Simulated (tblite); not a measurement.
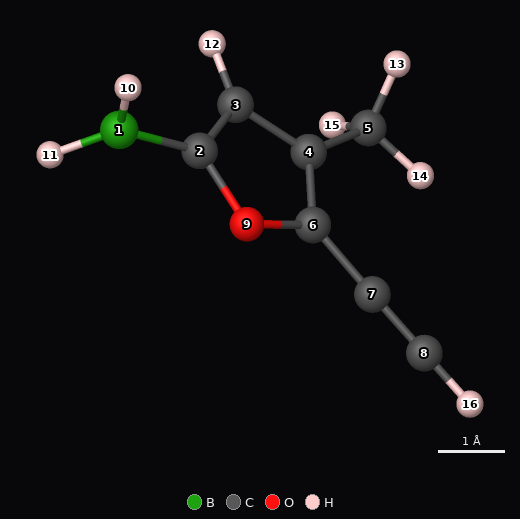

Fig. 1: The starting structure (ball-and-stick view, seen at a tilt; atoms are numbered from 1 in the order of the input). Bond lengths as drawn: B–C 1.56 Å, B–H 1.17 Å, C–C 1.20 to 1.49 Å, C–H 1.05 to 1.09 Å and C–O 1.35 to 1.36 Å.

**Run report: C7H7BO, saddle-point search**

- system: C7H7BO
- method: GFN2-xTB saddle search (eigenvector following) and harmonic vibrations, gas phase (tblite 0.8.0)

Input file:
```
{"job": {"xc": "GFN2-xTB", "basis": "xTB", "kind": "saddle"}, "charge": 0, "multiplicity": 1}
B      3.141247     0.434191    -0.621661
C      1.630742     0.194976    -0.321936
C      0.987545    -0.918724     0.156895
C     -0.390553    -0.606591     0.259191
C     -1.483952    -1.499121     0.730442
C     -0.496599     0.697244    -0.165367
C     -1.628507     1.518807    -0.270331
C     -2.608695     2.210102    -0.345549
O      0.725230     1.179357    -0.518135
H      3.849526     0.811605     0.228168
H      3.567981     0.206591    -1.685351
H      1.448018    -1.854126     0.405731
H     -1.273300    -1.864945     1.734913
H     -2.429107    -0.961294     0.745853
H     -1.576645    -2.363129     0.072503
H     -3.462930     2.815057    -0.405367
```

The first line tells a small driver script what to run in tblite; the rest is the geometry in Å.

Launch command:
```bash
OMP_NUM_THREADS=1 python <driver script> task.json out
```

Output:
```
step      E/eV     max force
  0    -646.61599   0.0339
  1    -646.61618   0.0356
  2    -646.61622   0.0109
  3    -646.61623   0.0020
lowest wavenumbers (cm-1): -412.0 66.6 110.0 121.0 169.4 176.9
```

Trajectory as extended XYZ (Å, eV, eV/Å), 4 frames, from step=0 to step=3:
```
16
Properties=species:S:1:pos:R:3:forces:R:3 step=0 energy=-646.61599
B     3.1412    0.4342   -0.6217   -0.0060  -0.0080  -0.0020
C     1.6307    0.1950   -0.3219    0.0010   0.0110   0.0310
C     0.9875   -0.9187    0.1569    0.0050  -0.0030  -0.0010
C    -0.3906   -0.6066    0.2592    0.0090   0.0070   0.0260
C    -1.4840   -1.4991    0.7304    0.0070   0.0040   0.0030
C    -0.4966    0.6972   -0.1654   -0.0130  -0.0140  -0.0280
C    -1.6285    1.5188   -0.2703   -0.0040   0.0040   0.0230
C    -2.6087    2.2101   -0.3455    0.0010   0.0090   0.0080
O     0.7252    1.1794   -0.5181   -0.0090  -0.0100  -0.0090
H     3.8495    0.8116    0.2282    0.0000  -0.0100  -0.0010
H     3.5680    0.2066   -1.6854    0.0010   0.0120  -0.0090
H     1.4480   -1.8541    0.4057   -0.0090  -0.0090   0.0030
H    -1.2733   -1.8649    1.7349    0.0250   0.0010  -0.0040
H    -2.4291   -0.9613    0.7459    0.0070   0.0030  -0.0290
H    -1.5766   -2.3631    0.0725   -0.0110   0.0070   0.0030
H    -3.4629    2.8151   -0.4054   -0.0030  -0.0040  -0.0140
16
Properties=species:S:1:pos:R:3:forces:R:3 step=1 energy=-646.61618
B     3.1393    0.4339   -0.6249    0.0010   0.0000   0.0010
C     1.6307    0.1961   -0.3150    0.0010   0.0000   0.0000
C     0.9871   -0.9212    0.1545    0.0000   0.0010   0.0000
C    -0.3901   -0.6075    0.2613   -0.0010  -0.0010   0.0010
C    -1.4835   -1.5022    0.7261   -0.0190  -0.0100   0.0060
C    -0.4968    0.6984   -0.1559    0.0000   0.0000   0.0000
C    -1.6280    1.5218   -0.2560   -0.0020   0.0010   0.0000
C    -2.6051    2.2169   -0.3372    0.0010  -0.0010   0.0000
O     0.7257    1.1825   -0.5039    0.0000  -0.0020   0.0010
H     3.8517    0.8254    0.2151   -0.0020  -0.0010  -0.0030
H     3.5604    0.1935   -1.6884   -0.0010   0.0010   0.0020
H     1.4441   -1.8603    0.3963    0.0000   0.0010   0.0000
H    -1.2942   -1.8340    1.7476   -0.0090   0.0070  -0.0280
H    -2.4361   -0.9765    0.6952    0.0300  -0.0190   0.0020
H    -1.5455   -2.3871    0.0919   -0.0010   0.0230   0.0200
H    -3.4597    2.8205   -0.4067    0.0010  -0.0010   0.0000
16
Properties=species:S:1:pos:R:3:forces:R:3 step=2 energy=-646.61622
B     3.1394    0.4342   -0.6242    0.0010   0.0000   0.0000
C     1.6309    0.1962   -0.3143    0.0010   0.0000   0.0000
C     0.9875   -0.9206    0.1567    0.0000   0.0000   0.0000
C    -0.3898   -0.6072    0.2626    0.0000   0.0000   0.0000
C    -1.4834   -1.5017    0.7273    0.0050   0.0050  -0.0020
C    -0.4968    0.6980   -0.1566    0.0000   0.0000   0.0000
C    -1.6283    1.5209   -0.2583   -0.0010   0.0010   0.0000
C    -2.6057    2.2154   -0.3410    0.0000   0.0000   0.0000
O     0.7256    1.1820   -0.5049    0.0000   0.0000   0.0000
H     3.8516    0.8271    0.2151   -0.0010  -0.0010  -0.0010
H     3.5606    0.1926   -1.6874    0.0000   0.0000   0.0010
H     1.4448   -1.8591    0.4001    0.0000   0.0000   0.0000
H    -1.2843   -1.8508    1.7397    0.0030  -0.0020   0.0100
H    -2.4318   -0.9703    0.7162   -0.0090   0.0060  -0.0010
H    -1.5600   -2.3752    0.0809    0.0000  -0.0080  -0.0070
H    -3.4604    2.8185   -0.4119    0.0010  -0.0010   0.0000
16
Properties=species:S:1:pos:R:3:forces:R:3 step=3 energy=-646.61623
B     3.1394    0.4341   -0.6245    0.0000   0.0000   0.0000
C     1.6309    0.1961   -0.3146    0.0000   0.0000   0.0000
C     0.9873   -0.9209    0.1558    0.0000   0.0000   0.0000
C    -0.3899   -0.6073    0.2621    0.0000   0.0000   0.0000
C    -1.4835   -1.5018    0.7267    0.0010   0.0010   0.0000
C    -0.4968    0.6982   -0.1563    0.0000   0.0000   0.0000
C    -1.6281    1.5212   -0.2573    0.0000   0.0000   0.0000
C    -2.6054    2.2159   -0.3393    0.0000   0.0000   0.0000
O     0.7257    1.1821   -0.5045    0.0000   0.0000   0.0000
H     3.8516    0.8265    0.2150    0.0000   0.0000   0.0000
H     3.5606    0.1930   -1.6877    0.0000   0.0000   0.0000
H     1.4445   -1.8596    0.3985    0.0000   0.0000   0.0000
H    -1.2888   -1.8434    1.7429    0.0000   0.0000   0.0020
H    -2.4334   -0.9729    0.7070   -0.0010   0.0010   0.0000
H    -1.5539   -2.3802    0.0858    0.0000  -0.0010  -0.0010
H    -3.4601    2.8191   -0.4095    0.0000   0.0000   0.0000
```

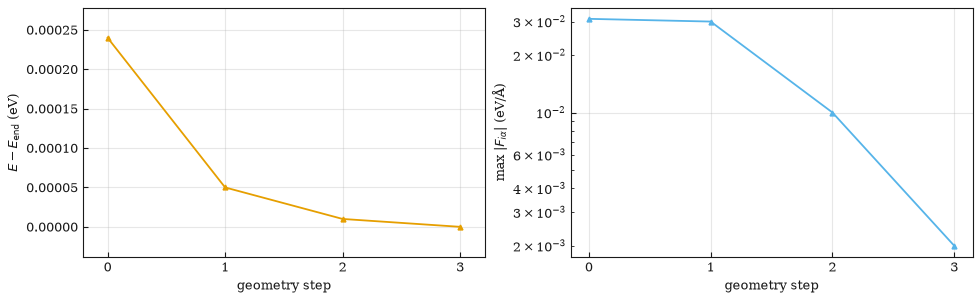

Fig. 2: Progress of the saddle-point search, step by step (steps are counted from 0).

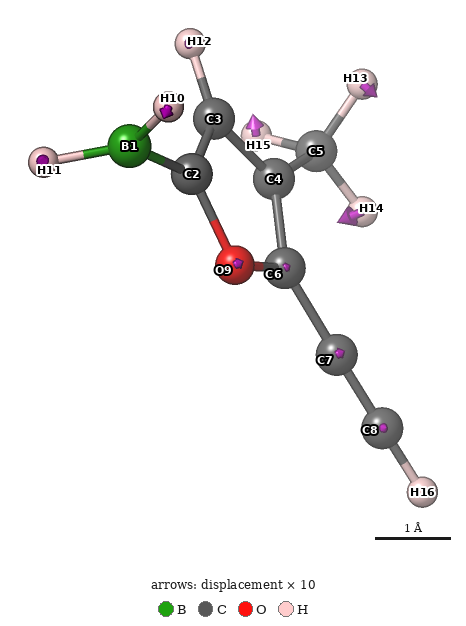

Fig. 3: The starting structure with the displacements as pink arrows, magnified 10 times (ball-and-stick view, seen at a tilt). The two geometries are laid on each other by the best rigid fit. The atom that moves furthest after the best rigid fit is H14 (0.041 Å). By element the largest moves are H 0.041 Å, O 0.014 Å, C 0.013 Å, B 0.003 Å. The energy falls by next to nothing (0.0 eV) in 3 geometry steps. The largest force component goes from 0.031 to 0.002 eV/Å. (Atoms are counted from 1 in the order of the input.)

Key numbers:

```tsv
quantity	value
outcome	converged
total energy	−646.6162 eV
point group	Cs
hardware	1 CPU thread, shared host
wall time	1.4 s
peak memory	0.19 GiB
```

Hardware: one thread of Arm Neoverse V2. The machine was shared with other jobs.
